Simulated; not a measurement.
# CH4AlI: atomisation energy in Python

How much energy holds CH4AlI together? A script is to give an atomisation energy; the system is CH4AlI. SMILES: [CH3][AlH][I].

All numbers are computed with an electronic-structure code, driven from Python. Level of theory: B3LYP/def2-SVP.

### 1 The structure

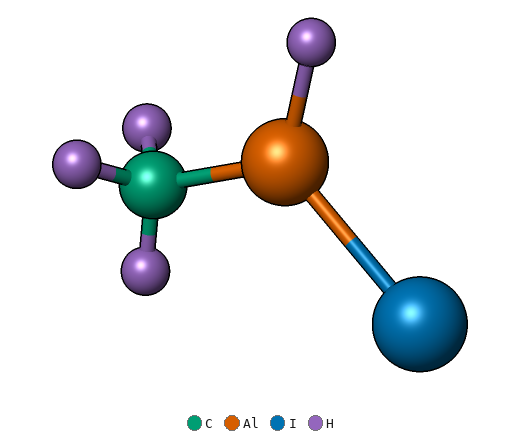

The starting structure, viewed from a chosen angle; carbon teal, aluminium orange, iodine blue, hydrogen purple.

The script holds or builds the structure itself.

### 2 The code

Input file ch4ali_tae.py:

```python
'''Atomisation energy of CH4AlI at the given geometry.'''

from collections import Counter
import logging
import sys

import dft

logging.basicConfig(stream=sys.stdout, format='%(levelname)s %(message)s')
logger = logging.getLogger('run')
logger.setLevel(logging.INFO)


def total_energy(molecule, charge=0, unpaired=0):
    calc = (
        molecule.calculation()
        .basis(gaussian='def2-SVP')
        .functional('b3lyp')
    )
    if charge:
        calc = calc.charge(charge)
    if unpaired:
        calc = calc.spin('collinear', total=unpaired)
    return calc.run().report['free_energy_ev']


def main() -> None:
    system = (
        dft.Crystal.molecule()
        .atom('C', [-0.7625, 0.443, -0.3256])
        .atom('Al', [0.9127, -0.3674, 0.1654])
        .atom('I', [0.9364, -2.1754, 1.9918])
        .atom('H', [-0.6759, 1.5915, -0.1609])
        .atom('H', [-1.626, 0.0492, 0.259])
        .atom('H', [-1.0164, 0.3161, -1.4126])
        .atom('H', [2.2928, 0.075, -0.5629])
    )

    # Hund ground states
    unpaired = {'C': 2, 'Al': 1, 'I': 1, 'H': 1}
    counts = Counter(site.symbol for site in system.cartesian_sites)
    atom_energy = {s: total_energy(dft.Crystal.molecule().atom(s, (0, 0, 0)), 0, unpaired[s]) for s in counts}
    whole = total_energy(system, 0, 0)
    for s, e in atom_energy.items():
        logger.info(f'{s:2s} x{counts[s]}  {e:14.5f} eV')
    logger.info(f'CH4AlI: {whole:.5f} eV')
    split = sum(counts[s] * e for s, e in atom_energy.items()) - whole
    logger.info(f'atomisation energy (no zero-point term): {23.060548 * split:.1f} kcal/mol, {split / sum(counts.values()):.3f} eV an atom')


if __name__ == '__main__':
    main()
```

### 3 The calls as engine input

The engine receives this input (first run):

```yaml
crystal:
  periodic: [false, false, false]
  atoms:
    - { symbol: C, position_ang: [0.0, 0.0, 0.0] }
basis:
  gaussian:
    orbitals: def2-SVP
hamiltonian:
  xc: b3lyp
magnetization:
  spin_polarized: true
  initial_magnetization: 2.0
```

### 4 Launch

Started as:

```bash
> python ch4ali_tae.py
```

The log of the run:

```text
INFO C  x1     -1028.97301 eV
INFO Al x1     -6593.36168 eV
INFO I  x1     -8102.69285 eV
INFO H  x4       -13.63995 eV
INFO CH4AlI: -15801.87299 eV
INFO atomisation energy (no zero-point term): 513.9 kcal/mol, 3.184 eV an atom
```

Wall time 4.5 s (1 thread of Arm Neoverse V1, shared host); peak memory 0.21 GiB.

### 5 Inputs of later runs

The engine's inputs for some of the other runs:

Run 2, against run 1:

```diff
@@ -4 +4 @@
-    - { symbol: C, position_ang: [0.0, 0.0, 0.0] }
+    - { symbol: Al, position_ang: [0.0, 0.0, 0.0] }
@@ -12 +12 @@
-  initial_magnetization: 2.0
+  initial_magnetization: 1.0
```

Run 3, against run 1:

```diff
@@ -4 +4 @@
-    - { symbol: C, position_ang: [0.0, 0.0, 0.0] }
+    - { symbol: I, position_ang: [0.0, 0.0, 0.0] }
@@ -12 +12 @@
-  initial_magnetization: 2.0
+  initial_magnetization: 1.0
```

Run 4, against run 1:

```diff
@@ -4 +4 @@
-    - { symbol: C, position_ang: [0.0, 0.0, 0.0] }
+    - { symbol: H, position_ang: [0.0, 0.0, 0.0] }
@@ -12 +12 @@
-  initial_magnetization: 2.0
+  initial_magnetization: 1.0
```

### 6 The engine's runs

The 5 runs, in the order started:

```
run  system  unpaired or total moment  energy (eV)  <S²>  SCF cycles  CPU time (s)
  1       C                         2   -1028.9730  2.00          10          0.13
  2      Al                         1   -6593.3617  0.75          33           0.5
  3       I                         1   -8102.6928  0.75          25          0.73
  4       H                         1     -13.6399  0.75           6          0.05
  5  CH4AlI                   not set  -15801.8730  0.00          16           2.6
```

Totals carry meaning only in balanced differences at one level of theory.

### 7 Outcome

| quantity | value |
| --- | --- |
| atomisation energy, no zero point | 513.9 kcal/mol |
| runs compared | 5 |

Zero-point motion and spin-orbit terms of the atoms are left out, and both would lower it. 513.9 kcal/mol from the electronic energies, without the zero-point term. The geometry is a force-field or estimated start, not a minimum of this method, and the basis set is short of its limit. All parts are taken at fixed geometry, without zero-point energy. def2 sets replace the cores of elements past krypton by effective core potentials. b3lyp holds the VWN-RPA fit, as in Gaussian; the form of ORCA and Turbomole is b3lyp5. The spin-orbit lowering of heavy atoms is left out.
